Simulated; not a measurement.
# 1T-SrCl2 monolayer in a perpendicular field

Wanted: the out-of-plane response of the 1T-SrCl2 monolayer. A positive field points along +c.

Program: an electronic-structure code. Level of theory: plane-wave DFT, PBE-D3(BJ), built-in PAW (set soft_1); PAW set soft_1. Results are calculated unless marked as measured.

**1. The starting structure**

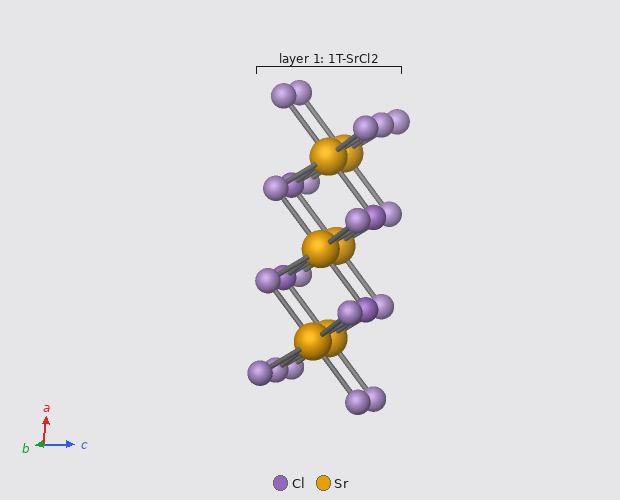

Start, viewed from the side, with the c axis across the page; chlorine purple, strontium orange. 2×1×1 cells are drawn. Some periodic images of atoms are drawn too.

The cell holds 3 atoms: 2 Cl and 1 Sr. Cell: a = 4.008 Å, b = 4.008 Å, c = 37.971 Å, α = 90.0°, β = 90.0°, γ = 120.0°. Vacuum lies along c.

**2. Relaxation**

The starting cell is a guess, so the in-plane lattice and the atoms are relaxed first, with the slab cut off from its images along the normal.

Input file input.yaml:

```yaml
crystal:
  lattice:
    - [4.008065, 0.0, 0.0]
    - [-2.0040325, 3.47108611, 0.0]
    - [0.0, 0.0, 37.9708469123]
  atoms:
    - { symbol: Cl, position: [0.6666666667, 0.3333333333, 0.4542958981] }
    - { symbol: Sr, position: [0.0, 0.0, 0.5] }
    - { symbol: Cl, position: [0.3333333333, 0.6666666667, 0.5457041019] }
  periodic: [true, true, false]
kpoints:
  mp_grid: { grid: [12, 12, 1] }
hamiltonian:
  xc: pbe
  dispersion: d3bj
  pseudopotentials: { kind: paw, paw: { folder: soft_1 } }
scf:
  occupations: { method: fermi_dirac, width: 0.05 }
  convergence: { dr2_threshold: 1.0e-09 }
relax:
  f_tol: 0.004
  max_steps: 90
  cell: {}
output:
  write_potential: true
  write_density: true
  volumetric_format: npy
```

The run is started by

```bash
dft run input.yaml --threads 2 --pin off --max-ram 3072MiB --backend cpu --events-out ev --progress --plain --runs-dir out
```

Numbers of over 12 decimals in the logs are rounded to 6 here.

The program printed:

```text
Warning: relax.cell: scf.convergence.dr2_threshold = 1e-9 eV is looser than the 1.65322305581e-10 eV advised for a relaxation that steers and ends on the stress (1e-10 eV for each atom of the cell: 3, times the square of relax.cell.stress_2d_tol = 0.05 N/m over 13.5 Å (the atoms' height at the walk's start and 5 Å past either face), 3.712e-2 GPa, over a crystal's default 0.05). What an SCF threshold leaves in a stress goes as its square root, and in the free energy as the threshold itself, and one threshold admits the most on a small cell: [figures from the program's tests cut] Set scf.convergence.dr2_threshold to 1.65322305581e-10 eV or tighter. [rest of the remark cut]
Engine: dft, x86_64-unknown-linux-gnu
Pseudopotentials: kind: paw
Pseudopotential: Cl, paw, valence charge 7, recommended cutoff 420 eV (normal), soft_1/Cl.paw
Pseudopotential: Sr, paw, valence charge 10, recommended cutoff 420 eV (normal), soft_1/Sr.paw
Functional definition: PBE
  parameter kappa = 0.804
  parameter beta = 0.066725
  exchange = pbe_x(kappa = kappa, mu = beta*pi^2/3)
  correlation = pbe_c(beta = beta)
Crystal: 3 atoms, lattice volume = 528.263 Å³
Basis set: ecut = 420 eV, 10351 PW (Γ), exchange–correlation on 54×54×512 points (8 copies of the dense FFT grid, shifted against one another)
Bands: 16, of which v1, the nominal top of the filled ones, is band 12 counted from 1 (11 counted from 0)
Symmetry: 12 space group operations
Space group: P-3m1 (ITA 164), of the structure as read, at distance tolerance 8.1e-5 Å
k-points: 19 of 144
Non-local potential: Cl, projectors of the file, l = 0: 2, l = 1: 2, l = 2: 1
Non-local potential: Sr, projectors of the file, l = 0: 3, l = 1: 2, l = 2: 2
PAW form: soft (Blöchl's): semilocal exchange-correlation on the pseudo side does not see the compensation charge
PAW one-centre angular grid: Cl, 110 points (default); XC on 64 Gauss nodes
PAW one-centre angular grid: Sr, 110 points (default); XC on 64 Gauss nodes
Initial density: superposition of atomic densities (neutral atoms: chi_scale 0, normalization atom)
Initial wavefunctions: pseudopotential atomic-orbital guess
Functional: x = pbe(κ = 0.804, μ = 0.219515), c = pbe(β = 0.066725)
SCF iter   1: F=—  HF=-5710.987188 eV  |F-HF|=—  |Δ(HF+E_count)|=         —  Δρ=1.15e-2  dr2=1.29e0  ethr=3.10e-3  ⟨swp⟩=24.1  Hψ=4670  notcnv=0
preconditioner: auto → Resta (q_TF=auto, 1.630 Å⁻¹)  ε∞=1.3  [insulator: Δε(μ)=5.742 eV  Ē_g=14.130 eV  σ=0.050 eV  W_gap=1.00  n_scr=18 (ndim 8)  ℏωp=7.6 eV  f_vac=0.800  D(μ)=0.00/eV (n_scr^D=0)  ε∞_Penn≈1.3  vacuum switching on, ρ_ref=1.4e-2 e/Å³]
SCF iter   2: F=—  HF=-5710.654613 eV  |F-HF|=—  |Δ(HF+E_count)|=   3.33e-1  Δρ=4.55e-3  dr2=9.11e-2  ethr=3.10e-3  ⟨swp⟩=4.1  Hψ=837  notcnv=0
SCF iter   3: F=—  HF=-5710.674523 eV  |F-HF|=—  |Δ(HF+E_count)|=   1.99e-2  Δρ=1.98e-3  dr2=2.44e-2  ethr=3.80e-4  ⟨swp⟩=4.5  Hψ=699  notcnv=0
SCF iter   4: F=—  HF=-5710.684234 eV  |F-HF|=—  |Δ(HF+E_count)|=   9.71e-3  Δρ=7.19e-4  dr2=4.96e-3  ethr=1.02e-4  ⟨swp⟩=4.4  Hψ=779  notcnv=0
SCF iter   5: F=—  HF=-5710.684326 eV  |F-HF|=—  |Δ(HF+E_count)|=   9.20e-5  Δρ=1.24e-4  dr2=4.62e-5  ethr=2.07e-5  ⟨swp⟩=3.2  Hψ=586  notcnv=0
SCF iter   6: F=—  HF=-5710.684391 eV  |F-HF|=—  |Δ(HF+E_count)|=   6.54e-5  Δρ=4.19e-5  dr2=7.86e-6  ethr=1.93e-7  ⟨swp⟩=3.5  Hψ=749  notcnv=0
SCF iter   7: F=—  HF=-5710.684402 eV  |F-HF|=—  |Δ(HF+E_count)|=   1.02e-5  Δρ=1.54e-5  dr2=9.73e-7  ethr=3.27e-8  ⟨swp⟩=2.9  Hψ=589  notcnv=0
SCF iter   8: F=—  HF=-5710.684502 eV  |F-HF|=—  |Δ(HF+E_count)|=   1.00e-4  Δρ=1.38e-6  dr2=2.37e-8  ethr=4.05e-9  ⟨swp⟩=3.7  Hψ=649  notcnv=0
SCF iter   9: F=-5710.684502 eV  HF=-5710.684502 eV  |F-HF|=1.29e-10  |Δ(HF+E_count)|=   1.73e-9  Δρ=3.07e-7  dr2=4.70e-10  ethr=4.17e-12  ⟨swp⟩=12.1  Hψ=3223  notcnv=0
SCF 1 converged in 9 iterations: F = -5710.684502 eV  dr2 = 4.70e-10
  greatest PAW one-centre occupation: 0.987 electrons in one spin orbital (limit 2), on the Sr atom at site 1 (counted from 0), in its partial waves of l = 0
relax step   1: F+E_penalty+E_count = -5710.68450161 eV  Δ(F+E_penalty+E_count) = +0.000e0 eV  max|allowed force component| = 5.008e-1 eV/Å  Δτ_max = 0.0000 Å  P = +1.907 N/m  Ω = 528.263 Å³  fix = [c, alpha, beta]  reactions: c +0.000 N/m  (9 SCF iters, accepted)
Crystal: 3 atoms, lattice volume = 556.377 Å³
Basis set: ecut = 420 eV, 10759 PW (Γ), exchange–correlation on 54×54×512 points (8 copies of the dense FFT grid, shifted against one another)
Initial density: handed on by an earlier stage of this run
Initial wavefunctions: those handed on with the density
iter 1 solved again at ethr=5.73e-4 eV; its pass at ethr=3.10e-3 eV (dr2=1.38e-1 eV) is discarded
SCF iter   1: F=—  HF=-5710.891269 eV  |F-HF|=—  |Δ(HF+E_count)|=         —  Δρ=2.77e-3  dr2=1.48e-1  ethr=5.73e-4  ⟨swp⟩=2.4  Hψ=3740  notcnv=0
preconditioner: auto → Resta (q_TF=auto, 1.616 Å⁻¹)  ε∞=1.3  [insulator: Δε(μ)=5.706 eV  Ē_g=13.994 eV  σ=0.050 eV  W_gap=1.00  n_scr=18 (ndim 8)  ℏωp=7.4 eV  f_vac=0.821  D(μ)=0.00/eV (n_scr^D=0)  ε∞_Penn≈1.3  vacuum switching on, ρ_ref=1.4e-2 e/Å³]
SCF iter   2: F=—  HF=-5710.851718 eV  |F-HF|=—  |Δ(HF+E_count)|=   3.96e-2  Δρ=1.28e-3  dr2=1.03e-2  ethr=5.73e-4  ⟨swp⟩=4.9  Hψ=830  notcnv=0
SCF iter   3: F=—  HF=-5710.848998 eV  |F-HF|=—  |Δ(HF+E_count)|=   2.72e-3  Δρ=5.02e-4  dr2=1.34e-3  ethr=4.29e-5  ⟨swp⟩=3.6  Hψ=695  notcnv=0
SCF iter   4: F=—  HF=-5710.848862 eV  |F-HF|=—  |Δ(HF+E_count)|=   1.35e-4  Δρ=9.23e-5  dr2=7.11e-5  ethr=5.57e-6  ⟨swp⟩=2.4  Hψ=559  notcnv=0
SCF iter   5: F=—  HF=-5710.848854 eV  |F-HF|=—  |Δ(HF+E_count)|=   8.50e-6  Δρ=2.07e-5  dr2=2.21e-6  ethr=2.96e-7  ⟨swp⟩=3.2  Hψ=683  notcnv=0
SCF iter   6: F=—  HF=-5710.848952 eV  |F-HF|=—  |Δ(HF+E_count)|=   9.84e-5  Δρ=4.79e-6  dr2=1.63e-7  ethr=9.21e-9  ⟨swp⟩=3.4  Hψ=644  notcnv=0
SCF iter   7: F=—  HF=-5710.848952 eV  |F-HF|=—  |Δ(HF+E_count)|=   1.41e-8  Δρ=1.08e-6  dr2=6.42e-9  ethr=6.80e-10  ⟨swp⟩=3.3  Hψ=695  notcnv=0
SCF iter   8: F=-5710.848952 eV  HF=-5710.848952 eV  |F-HF|=4.68e-10  |Δ(HF+E_count)|=   3.48e-9  Δρ=1.71e-7  dr2=1.11e-10  ethr=4.17e-12  ⟨swp⟩=13.2  Hψ=2706  notcnv=0
SCF 2 converged in 8 iterations: F = -5710.848952 eV  dr2 = 1.11e-10
relax step   2: F+E_penalty+E_count = -5710.84895240 eV  Δ(F+E_penalty+E_count) = -1.645e-1 eV  max|allowed force component| = 1.555e-1 eV/Å  Δτ_max = 0.1945 Å  P = +2.456 N/m  Ω = 556.377 Å³  energy of the carried Pulay correction = -1.013e-4 eV  fix = [c, alpha, beta]  reactions: c +0.000 N/m  (8 SCF iters, accepted)
Crystal: 3 atoms, lattice volume = 586.336 Å³
[...]
SCF iter   2: F=—  HF=-5710.927509 eV  |F-HF|=—  |Δ(HF+E_count)|=   6.97e-4  Δρ=3.67e-4  dr2=9.27e-4  ethr=2.35e-5  ⟨swp⟩=2.8  Hψ=486  notcnv=0
SCF iter   3: F=—  HF=-5710.927631 eV  |F-HF|=—  |Δ(HF+E_count)|=   1.22e-4  Δρ=1.24e-4  dr2=1.69e-4  ethr=3.86e-6  ⟨swp⟩=3.1  Hψ=620  notcnv=0
SCF iter   4: F=—  HF=-5710.927618 eV  |F-HF|=—  |Δ(HF+E_count)|=   1.30e-5  Δρ=3.31e-5  dr2=3.81e-6  ethr=7.04e-7  ⟨swp⟩=3.1  Hψ=583  notcnv=0
SCF iter   5: F=—  HF=-5710.927668 eV  |F-HF|=—  |Δ(HF+E_count)|=   5.05e-5  Δρ=5.39e-6  dr2=1.68e-7  ethr=1.59e-8  ⟨swp⟩=3.2  Hψ=656  notcnv=0
SCF iter   6: F=—  HF=-5710.927775 eV  |F-HF|=—  |Δ(HF+E_count)|=   1.07e-4  Δρ=1.26e-6  dr2=6.75e-9  ethr=7.02e-10  ⟨swp⟩=3.4  Hψ=632  notcnv=0
SCF iter   7: F=-5710.927775 eV  HF=-5710.927775 eV  |F-HF|=3.12e-10  |Δ(HF+E_count)|=   8.39e-9  Δρ=2.20e-7  dr2=3.55e-10  ethr=4.17e-12  ⟨swp⟩=13.2  Hψ=2731  notcnv=0
SCF 3 converged in 7 iterations: F = -5710.927775 eV  dr2 = 3.55e-10
relax step   3: F+E_penalty+E_count = -5710.92777521 eV  Δ(F+E_penalty+E_count) = -7.882e-2 eV  max|allowed force component| = 1.527e-1 eV/Å  Δτ_max = 0.0636 Å  P = +1.571 N/m  Ω = 586.336 Å³  energy of the carried Pulay correction = -2.036e-4 eV  fix = [c, alpha, beta]  reactions: c +0.000 N/m  (7 SCF iters, accepted)
[...]
relax step   4: F+E_penalty+E_count = -5710.97863754 eV  Δ(F+E_penalty+E_count) = -5.086e-2 eV  max|allowed force component| = 6.147e-2 eV/Å  Δτ_max = 0.0564 Å  P = -0.250 N/m  Ω = 642.132 Å³  energy of the carried Pulay correction = -3.802e-4 eV  fix = [c, alpha, beta]  reactions: c -0.000 N/m  (8 SCF iters, accepted)
[...]
relax step   5: F+E_penalty+E_count = -5710.98021097 eV  Δ(F+E_penalty+E_count) = -1.573e-3 eV  max|allowed force component| = 1.938e-3 eV/Å  Δτ_max = 0.0072 Å  P = +0.014 N/m  Ω = 636.389 Å³  energy of the carried Pulay correction = -3.628e-4 eV  fix = [c, alpha, beta]  reactions: c +0.000 N/m  (6 SCF iters, accepted)
Basis set: ecut = 420 eV, 12565 PW (Γ), exchange–correlation on 60×60×512 points (8 copies of the dense FFT grid, shifted against one another)
Initial wavefunctions: pseudopotential atomic-orbital guess (no wavefunctions were taken with the density)
iter 1 solved again at ethr=2.64e-6 eV; its pass at ethr=3.10e-3 eV (dr2=6.35e-4 eV) is discarded
SCF iter   1: F=—  HF=-5710.980497 eV  |F-HF|=—  |Δ(HF+E_count)|=         —  Δρ=3.73e-5  dr2=8.12e-7  ethr=2.64e-6  ⟨swp⟩=5.9  Hψ=5743  notcnv=0
eigensolver tolerance schedule: the retry pair's looser diagonalisation over-reported the residual by 780.75 of it (diagonalisation noise at 2.00 of the residual, at the tolerance the schedule requests for it); recorded, not acted on — ethr = c·dr2/N_el stays at c = 1.0e-1
preconditioner: auto → Resta (q_TF=auto, 1.580 Å⁻¹)  ε∞=1.2  [insulator: Δε(μ)=5.860 eV  Ē_g=13.817 eV  σ=0.050 eV  W_gap=1.00  n_scr=18 (ndim 8)  ℏωp=6.9 eV  f_vac=0.827  D(μ)=0.00/eV (n_scr^D=0)  ε∞_Penn≈1.2  vacuum switching on, ρ_ref=1.4e-2 e/Å³]
SCF iter   2: F=—  HF=-5710.980785 eV  |F-HF|=—  |Δ(HF+E_count)|=   2.87e-4  Δρ=1.86e-5  dr2=2.29e-7  ethr=3.38e-9  ⟨swp⟩=4.5  Hψ=909  notcnv=0
SCF iter   3: F=—  HF=-5710.980853 eV  |F-HF|=—  |Δ(HF+E_count)|=   6.82e-5  Δρ=4.93e-6  dr2=8.04e-8  ethr=9.55e-10  ⟨swp⟩=2.7  Hψ=671  notcnv=0
SCF iter   4: F=—  HF=-5710.980859 eV  |F-HF|=—  |Δ(HF+E_count)|=   6.43e-6  Δρ=9.70e-7  dr2=6.16e-9  ethr=3.35e-10  ⟨swp⟩=2.6  Hψ=494  notcnv=0
SCF iter   5: F=-5710.980859 eV  HF=-5710.980859 eV  |F-HF|=1.68e-8  |Δ(HF+E_count)|=   1.26e-8  Δρ=2.50e-7  dr2=2.84e-10  ethr=4.17e-12  ⟨swp⟩=18.4  Hψ=3471  notcnv=0
SCF 6 converged in 5 iterations: F = -5710.980859 eV  dr2 = 2.84e-10
  greatest PAW one-centre occupation: 0.986 electrons in one spin orbital (limit 2), on the Sr atom at site 1 (counted from 0), in its partial waves of l = 0
relax step   6: F+E_penalty+E_count = -5710.98085945 eV  Δ(F+E_penalty+E_count) = -6.485e-4 eV  max|allowed force component| = 1.640e-3 eV/Å  Δτ_max = 0.0000 Å  P = +0.016 N/m  Ω = 636.389 Å³  fix = [c, alpha, beta]  reactions: c +0.000 N/m  stress off target by 1.62e-2 N/m on what of the cell is left free  SCF on the basis re-selected at this cell (its energy is not comparable with the rows above)  (5 SCF iters)
basis re-selected at this cell: Δ(F+E_penalty+E_count) = -6.485e-4 eV, ΔP = +0.002 N/m vs the last step (what re-selecting the basis moved, of the pressure what is left beyond the Pulay correction that the steps carried, after the strain that the cell walked since its last selection, with what the two solves' SCF thresholds leave and, on support functions, any second-order correction that the steps lacked; it is no measure of the basis error at this ecutwfc). The dense FFT grid was sized anew with the basis: this SCF ran on 30×30×256 points, the steps before it on 27×27×256, so part of this shift can come from that change (see relax.cell in the input reference). [rest of the remark cut]
WARN: The output density's exchange-correlation potential varies sharply where the density is thin. Do not read a vacuum level from v_tot or v_xc, or from such a field of the output density. On a cell that repeats whose density bears no net charge and no dipole along the vacuum's axis use v_es (v_loc + v_h of the components); under efield.dipole_correction with no amplitude use v_es + v_field, which holds any externa [...]
SCF converged after 5 iterations
Free energy (F): -5710.980859 eV
Harris-Foulkes:  -5710.980859 eV  (|F-HF|=1.68e-8)
Internal energy: -5710.980859 eV  (E = F + TS)
E sigma→0 (E₀):  -5710.980859 eV
Fermi energy:    -4.991102 eV
--- Per-component energies (eV) ---
  E_band       = -399.379010
  E_kinetic    = 539.337268
  E_local      = -26412.555573  (includes V_loc(G=0)·N_el)
  E_nonlocal   = 295.574799
  E_hartree    = 12808.469007
  E_xc         = -391.689063
  E_vxc        = -390.351457  (∫ρ·V_xc dr)
  E_paw        = -4008.679135  (= ΣΔE_a)
  E_vpaw       = -48.322697  (= ΣTr[D̂ρ^β])
  E_aug_tail   = 0.000199  (compensation charges beyond the density's cutoff)
  E_ewald      = 11458.943945
  E_disp       = -0.382307  (pairwise vdW)
  E_smearing   = -0.000000  (= −TS)
  E_closure    = -0.000000  (closes the sum)
  Σ components = -5710.980859   (vs F -5710.980859, Δ=0.00e0)
--- Forces (eV/Å), atoms counted from 1 ---
  atom   1  Cl     0.00000000     0.00000000    -0.00164043
  atom   2  Sr     0.00000000    -0.00000000     0.00000000
  atom   3  Cl     0.00000000    -0.00000000     0.00164043
  max |Σ_I F_I| component: 1.31e-31 eV/Å
--- 2D stress c σ (N/m, compression-positive) ---
        0.016188       0.000000      -0.000000
        0.000000       0.016188      -0.000000
       -0.000000      -0.000000       0.000000
  P = ½ c Tr σ = 0.0162 N/m
--- Band table (eV; the first three rows and the last of 19) ---
  k-point 0: bands = [... 8 lower, -8.9672, -8.1603, -8.1603, -8.1087, -2.1492, -1.0535, -1.0535, -0.8393]
  k-point 1: bands = [... 8 lower, -8.9515, -8.2319, -8.1822, -8.0795, -2.0059, -1.1595 (-1.1595°), -0.9713, -0.8096]
  k-point 2: bands = [... 8 lower, -8.9080, -8.3944, -8.2415, -8.0277, -1.6757 (-1.6757°), -1.2708 (-1.2708°), -0.7438, -0.7376]
  k-point 18: bands = [... 8 lower, -8.9877, -8.3983, -8.3708, -8.3708, -0.9489, -0.7151, -0.7151, 0.9653]
  ° read free of the cell's end (the report's vacuum.weakly_bound_levels)
--- Relaxed structure (5 steps of the walk, 5 accepted, 1 SCFs on fresh bases) ---
  F+E_penalty+E_count = -5710.98085945 eV   max|allowed force component| = 1.640e-3 eV/Å   (the final SCF, on the basis selected at the relaxed cell)
  cell:  # Å, volume = 636.3890 Å³
    - [4.399171, 0, 0]
    - [-2.199586, 3.809794, 0]
    - [0, 0, 37.9708469123]
  atoms:
    - { symbol: Cl, position: [0.666667, 0.333333, 0.462766] }
    - { symbol: Sr, position: [0, 0, 0.5] }
    - { symbol: Cl, position: [0.333333, 0.666667, 0.537234] }
```

Run time: 21 s. Hardware: 2 threads of Intel Xeon 6975P-C (Granite Rapids), shared host; peak memory 0.79 GiB.

The steps of the relaxation:

```
step  energy less that of the first step (eV)  largest force component (eV/Å)  volume (Å³)
   1                                   0.0000                          0.5008       528.26
   2                                  -0.1645                          0.1555       556.38
   3                                  -0.2433                          0.1527       586.34
   4                                  -0.2941                          0.0615       642.13
   5                                  -0.2957                          0.0019       636.39
  6*                                  -0.2964                          0.0016       636.39
```

Relaxation steps marked * repeat the geometry before them on a plane-wave basis chosen anew for their cell, so energy and pressure can jump there.

Forces are held to the 12 operations that the run works with; a distortion that breaks them can't arise in this run.

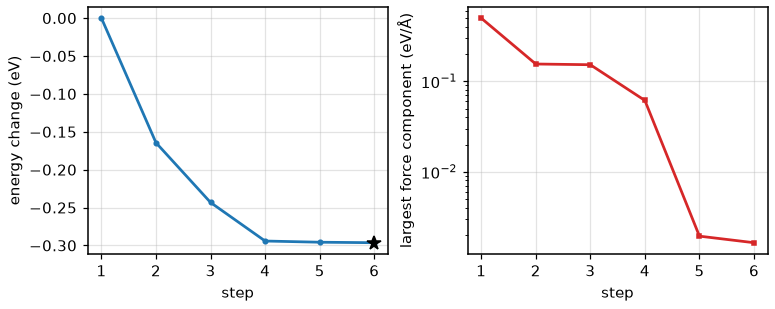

Energy and largest force along the relaxation. Stars mark steps on a basis chosen anew.

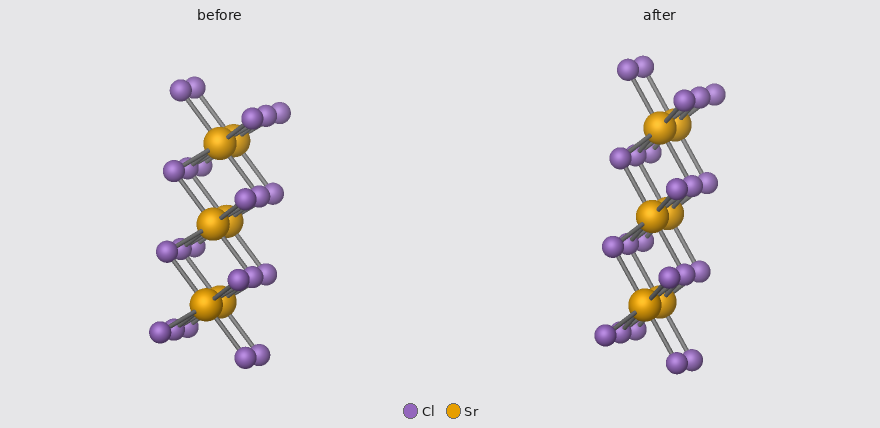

The structure before and after the relaxation, drawn at the same scale.

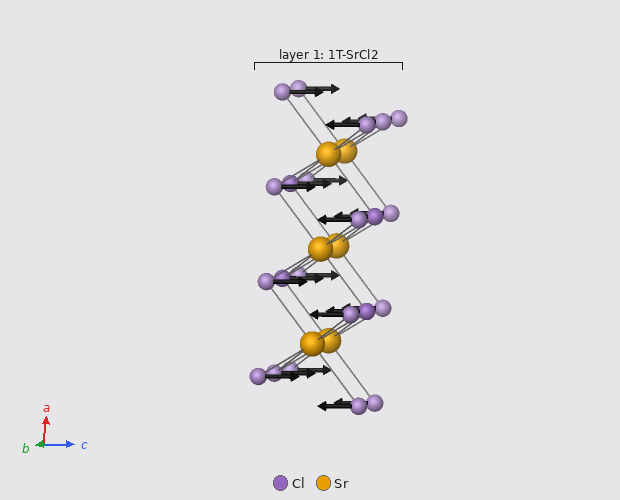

Displacements in the relaxation, exaggerated, measured against the changing cell; the longest in the cell stands for 0.32 Å. 2×1×1 cells are drawn. Some periodic images of atoms are drawn too.

```csv
cell as run,before,after,change
a (Å),4.008,4.399,+9.8 %
b (Å),4.008,4.399,+9.8 %
```

The atoms that moved most (Å, along periodic axes as changes of fractional coordinates times the final cell, across vacuum about the mean position):

| atom | dx | dy | dz | length |
| --- | --- | --- | --- | --- |
| Cl3 | 0.000 | 0.000 | -0.322 | 0.322 |
| Cl1 | 0.000 | 0.000 | 0.322 | 0.322 |

Final coordinates:

```xyz
3
Lattice="4.3992 0.0000 0.0000 -2.1996 3.8098 0.0000 0.0000 0.0000 37.9708" Properties=species:S:1:pos:R:3
Cl    2.1996    1.2699   17.5716
Sr    0.0000    0.0000   18.9854
Cl    0.0000    2.5399   20.3992
```

Numbers from this step:

- gap on the k-mesh: 5.860 eV

The lattice constant a goes from 4.008 to 4.399 Å.

(Continued in part 2 of 2.)

[Logs are printed without paths, hosts, clocks, repeated set-up lines and the standing remarks that a program may print on its own settings, such as how far it seeks lower states.]

[Hosts, paths, dates, database ids (printed as entryN), source tags and the programs' standing remarks are cut or masked in the printed files.]

[Maps of the electrostatic potential energy from the program leave out the sawtooth potential of an applied field or a dipole correction, so their vacuum need not be flat; planar profiles and work functions include it.]
